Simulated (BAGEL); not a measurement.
# AlCl (aluminium monochloride) at CASPT2(10,8)/6-31G(d) (density fitting with qzvpp-jkfit, spherical functions)

Aim: the vertical singlet–triplet gap of AlCl (aluminium monochloride) at CASPT2(10,8)/6-31G* (density fitting with qzvpp-jkfit, spherical functions), from 2 runs. 

The calculation is run with BAGEL 1.2.2.

3 further runs of the same task are left out: 3 set aside as unsound or not needed.

## (1) The system as given

The species is AlCl (2 atoms), meant as a singlet with charge 0. As SMILES, `[Al][Cl]`. Geometry: the measured bond length.

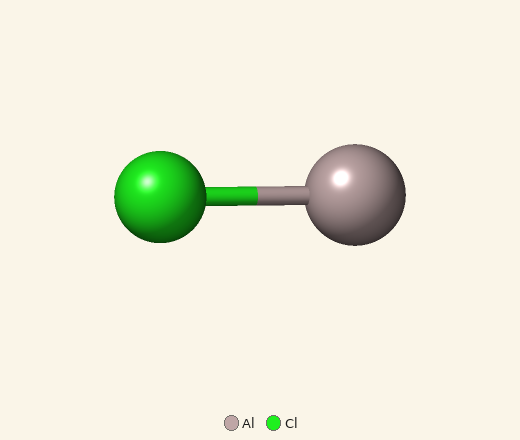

Viewed from a chosen angle; aluminium light grey, chlorine green.

## (2) The energy at CASPT2(10,8)/6-31G(d) (density fitting with qzvpp-jkfit, spherical functions)

The input, calc.json:

```json
{ "bagel" : [

{
  "title" : "molecule",
  "basis" : "6-31gs.json",
  "df_basis" : "qzvpp-jkfit",
  "angstrom" : true,
  "geometry" : [
    { "atom" : "Al", "xyz" : [    0.000000,    0.000000,    0.000000 ] },
    { "atom" : "Cl", "xyz" : [    0.000000,    0.000000,    2.130113 ] }
  ]
},
{ "title" : "hf" },
{ "title" : "casscf", "nstate" : 1, "nact" : 8, "nclosed" : 10, "maxiter" : 200, "natocc" : true },
{ "title" : "print", "file" : "orbitals.molden", "orbitals" : true },
{ "title" : "smith", "method" : "caspt2", "ms" : true, "xms" : true, "sssr" : true, "shift" : 0.0, "ncore" : 10 }

]}
```

The basis set 6-31G* is read from a file made from the Basis Set Exchange's data (not shown).

Started as:

```console
BAGEL_NUM_THREADS=1 BAGEL calc.json > calc.out
```

The log of the run:

```text
* using 1 threads per process

  ===============================================================
  ===============================================================

  *** Geometry ***

  { "atom" : "Al", "xyz" : [      0.000000,      0.000000,      0.000000 ] },
  { "atom" : "Cl", "xyz" : [      0.000000,      0.000000,      4.025330 ] },

  Number of auxiliary basis functions:      256

  Since a DF basis is specified, we compute 2- and 3-index integrals:
    o Being stored without compression. Storage requirement is 0.003 GB

  Number of basis functions:       36
  Number of electrons      :       30

    * METHOD: MOLECULE                             0.05

  *** RHF ***

  === Nuclear Repulsion ===
    54.9023284483

      * DIIS with orbital gradients will be used.

  === RHF iteration (6-31gs.json) ===
      0       -701.40284388          0.01107857           0.01
      1       -701.44065693          0.00454342           0.01
      2       -701.44654164          0.00087998           0.01
      3       -701.44699504          0.00015415           0.01
      4       -701.44700706          0.00006012           0.01
      5       -701.44700861          0.00001227           0.01
      6       -701.44700867          0.00000190           0.01
      7       -701.44700867          0.00000019           0.01
      8       -701.44700867          0.00000006           0.01
      9       -701.44700867          0.00000001           0.01
     10       -701.44700867          0.00000000           0.01
    * SCF iteration converged.

    * Permanent dipole moment:
           (    0.000000,     0.000000,     0.675258) a.u.

    * METHOD: HF                                   0.12

  ---------------------------
      CASSCF calculation
  ---------------------------

    * nstate   :      1
    * nclosed  :     10
    * nact     :      8
    * nvirt    :     18
  === CASSCF iteration (6-31gs.json) ===

    * Using the second-order algorithm

      0  0      -701.46236625     1.98e-03      0.03

      1  0      -701.48179620     9.60e-04      0.06

      2  0      -701.48537782     4.88e-04      0.06

      3  0      -701.48652448     4.34e-04      0.06

      4  0      -701.48729820     2.33e-04      0.06

      5  0      -701.48760747     1.63e-04      0.06

      6  0      -701.48784057     1.87e-04      0.06

      7  0      -701.48808039     1.94e-04      0.06

      8  0      -701.48828135     1.72e-04      0.06

      9  0      -701.48840474     1.34e-04      0.06

     10  0      -701.48846228     9.43e-05      0.06

     11  0      -701.48848456     6.13e-05      0.06

     12  0      -701.48849231     3.75e-05      0.06

     13  0      -701.48849484     2.20e-05      0.06

     14  0      -701.48849564     1.26e-05      0.06

     15  0      -701.48849589     7.13e-06      0.06

     16  0      -701.48849597     3.98e-06      0.06

     17  0      -701.48849599     2.21e-06      0.06

     18  0      -701.48849600     1.23e-06      0.06

     19  0      -701.48849600     6.78e-07      0.06

     20  0      -701.48849600     3.74e-07      0.06

     21  0      -701.48849600     2.07e-07      0.06

     22  0      -701.48849600     1.14e-07      0.06

     23  0      -701.48849600     6.29e-08      0.06

     24  0      -701.48849600     3.47e-08      0.06

     25  0      -701.48849600     1.91e-08      0.05

     26  0      -701.48849600     1.05e-08      0.05

     27  0      -701.48849600     5.81e-09      0.05

    * Second-order optimization converged. *

     guess   0:   closed 11111...             open ........

  === FCI iteration ===

      0  0      -701.44632441     3.42e-03      0.00
      1  0      -701.48671690     9.67e-04      0.00
      2  0      -701.48837144     2.70e-04      0.00
      3  0      -701.48848898     5.99e-05      0.00
      4  0      -701.48849565     1.39e-05      0.00
      5  0      -701.48849597     3.92e-06      0.00
      6  0      -701.48849600     8.40e-07      0.00
      7  0      -701.48849600     1.46e-07      0.00
      8  0      -701.48849600     2.41e-08      0.00
      9  0      -701.48849600     4.47e-09      0.00
     10  0      -701.48849600     8.17e-10      0.00
     11  0      -701.48849600     1.54e-10      0.00
     12  0 *    -701.48849600     2.75e-11      0.00

     * ci vector, state   0, <S^2> = 0.0000
       22222...     0.9672015177
       2222.2..    -0.1657696917
       2222..2.    -0.1657696917
       222.2..2    -0.0647678427

    * METHOD: CASSCF                               1.64

    * METHOD: PRINT                                0.00

  === SMITH program ===

    * freezing 10 orbitals

    * Approximate memory requirement for SMITH calulation per MPI process:
      o Storage requirement for T-amplitude, lambda, and residual is 0.00 GB
      o Storage requirement for MO integrals is 0.00 GB
    * Calculating and saving rdm4f

    * Zeroth order energy : state  0       -5.6849975424

    * CASPT2 iteration is performed using redundant basis

      ---- iteration ----

        0    -0.13627995     0.00829685      0.12
        1    -0.13699008     0.00087868      0.12
        2    -0.13700694     0.00008956      0.12
        3    -0.13700717     0.00001709      0.13
        4    -0.13700718     0.00000188      0.13
        5    -0.13700718     0.00000032      0.13

      -------------------

    * CASPT2 energy : state  0     -701.6255031771
        reference weight              0.9485882712

    * METHOD: SMITH                                1.78

  ===============================================================
```

Run time: 3.9 s. Hardware: 1 thread of Arm Neoverse V1, shared host; peak memory 0.2 GiB.

## (3) The triplet at the same level

The input, calc.json:

```json
{ "bagel": [

{
  "title": "molecule",
  "basis": "6-31gs.json",
  "df_basis": "qzvpp-jkfit",
  "angstrom": "true",
  "geometry": [
    { "atom": "Al", "xyz": [    0.000000,    0.000000,    0.000000 ] },
    { "atom": "Cl", "xyz": [    0.000000,    0.000000,    2.130113 ] }
  ]
},
{ "title": "hf" },
{ "title": "casscf", "nstate": 1, "nact": 8, "nclosed": 10, "charge": 0, "nspin": 2, "maxiter": 200, "natocc": "true" },
{ "title": "print", "file": "orbitals.molden", "orbitals": "true" },
{ "title": "smith", "method": "caspt2", "ms": "true", "xms": "true", "sssr": "true", "shift": 0.0, "ncore": 10 }

]}
```

The basis set 6-31G* is read from a file made from the Basis Set Exchange's data (not shown).

Started as:

```console
BAGEL_NUM_THREADS=1 BAGEL calc.json > calc.out
```

The log of the run:

```text
* using 1 threads per process

  ===============================================================
  ===============================================================

  *** Geometry ***

  { "atom" : "Al", "xyz" : [      0.000000,      0.000000,      0.000000 ] },
  { "atom" : "Cl", "xyz" : [      0.000000,      0.000000,      4.025330 ] },

  Number of auxiliary basis functions:      256

  Since a DF basis is specified, we compute 2- and 3-index integrals:
    o Being stored without compression. Storage requirement is 0.003 GB

  Number of basis functions:       36
  Number of electrons      :       30

    * METHOD: MOLECULE                             0.05

  *** RHF ***

  === Nuclear Repulsion ===
    54.9023284483

      * DIIS with orbital gradients will be used.

  === RHF iteration (6-31gs.json) ===
      0       -701.40284388          0.01107857           0.01
      1       -701.44065693          0.00454342           0.01
      2       -701.44654164          0.00087998           0.01
      3       -701.44699504          0.00015415           0.01
      4       -701.44700706          0.00006012           0.01
      5       -701.44700861          0.00001227           0.01
      6       -701.44700867          0.00000190           0.01
      7       -701.44700867          0.00000019           0.01
      8       -701.44700867          0.00000006           0.01
      9       -701.44700867          0.00000001           0.01
     10       -701.44700867          0.00000000           0.01
    * SCF iteration converged.

    * Permanent dipole moment:
           (    0.000000,     0.000000,     0.675258) a.u.

    * METHOD: HF                                   0.12

  ---------------------------
      CASSCF calculation
  ---------------------------

    * nstate   :      1
    * nclosed  :     10
    * nact     :      8
    * nvirt    :     18
  === CASSCF iteration (6-31gs.json) ===

    * Using the second-order algorithm

      0  0      -701.34682345     1.02e-02      0.02

      1  0      -701.37294235     9.60e-04      0.05

      2  0      -701.38853848     1.11e-03      0.05

      3  0      -701.39079529     4.45e-04      0.06

      4  0      -701.39222380     5.92e-04      0.05

      5  0      -701.39391004     6.53e-04      0.05

      6  0      -701.39494740     5.75e-04      0.05

      7  0      -701.39530468     3.94e-04      0.05

      8  0      -701.39540143     2.27e-04      0.05

      9  0      -701.39542681     1.19e-04      0.05

     10  0      -701.39543381     6.08e-05      0.05

     11  0      -701.39543586     3.12e-05      0.06

     12  0      -701.39543650     1.64e-05      0.05

     13  0      -701.39543671     8.80e-06      0.05

     14  0      -701.39543678     4.82e-06      0.05

     15  0      -701.39543680     2.69e-06      0.05

     16  0      -701.39543681     1.52e-06      0.05

     17  0      -701.39543681     8.62e-07      0.05

     18  0      -701.39543681     4.93e-07      0.05

     19  0      -701.39543681     2.83e-07      0.06

     20  0      -701.39543681     1.63e-07      0.05

     21  0      -701.39543681     9.42e-08      0.05

     22  0      -701.39543681     5.45e-08      0.05

     23  0      -701.39543681     3.15e-08      0.05

     24  0      -701.39543681     1.83e-08      0.05

     25  0      -701.39543681     1.06e-08      0.05

     26  0      -701.39543681     6.12e-09      0.05

    * Second-order optimization converged. *

     guess   0:   closed 1111....             open ....11..

  === FCI iteration ===

      0  0      -701.36582611     5.45e-03      0.00
      1  0      -701.39475345     9.40e-04      0.00
      2  0      -701.39539715     2.09e-04      0.00
      3  0      -701.39543442     4.51e-05      0.00
      4  0      -701.39543664     1.30e-05      0.00
      5  0      -701.39543680     3.07e-06      0.00
      6  0      -701.39543681     8.36e-07      0.00
      7  0      -701.39543681     2.03e-07      0.00
      8  0      -701.39543681     3.72e-08      0.00
      9  0      -701.39543681     9.63e-09      0.00
     10  0      -701.39543681     2.43e-09      0.00
     11  0      -701.39543681     4.24e-10      0.00
     12  0 *    -701.39543681     8.25e-11      0.00

     * ci vector, state   0, <S^2> = 2.0000
       2222aa..     0.9922147189
       222.aa2.    -0.0584115953

    * METHOD: CASSCF                               1.44

    * METHOD: PRINT                                0.00

  === SMITH program ===

    * freezing 10 orbitals

    * Approximate memory requirement for SMITH calulation per MPI process:
      o Storage requirement for T-amplitude, lambda, and residual is 0.00 GB
      o Storage requirement for MO integrals is 0.00 GB
    * Calculating and saving rdm4f

    * Zeroth order energy : state  0       -5.3416080949

    * CASPT2 iteration is performed using redundant basis

      ---- iteration ----

        0    -0.12088438     0.00949882      0.05
        1    -0.12212429     0.00145173      0.06
        2    -0.12217204     0.00018974      0.05
        3    -0.12217338     0.00004908      0.06
        4    -0.12217349     0.00000818      0.06
        5    -0.12217349     0.00000184      0.06
        6    -0.12217349     0.00000036      0.06

      -------------------

    * CASPT2 energy : state  0     -701.5176103024
        reference weight              0.9520757045

    * METHOD: SMITH                                1.27

  ===============================================================
```

Wall time 3 s (1 thread of Arm Neoverse V1, shared host); peak memory 0.15 GiB.

## (4) Summary of results

At CASPT2(10,8)/6-31G* (density fitting with qzvpp-jkfit, spherical functions), 10 core orbitals frozen:

| quantity | value |
| --- | --- |
| singlet: total energy | -701.62550 Eh |
| triplet: total energy | -701.51761 Eh |
| vertical energy of the triplet above the singlet | 2.936 eV |

What this shows: At this shape the triplet lies 2.94 eV (68 kcal/mol) above the singlet.
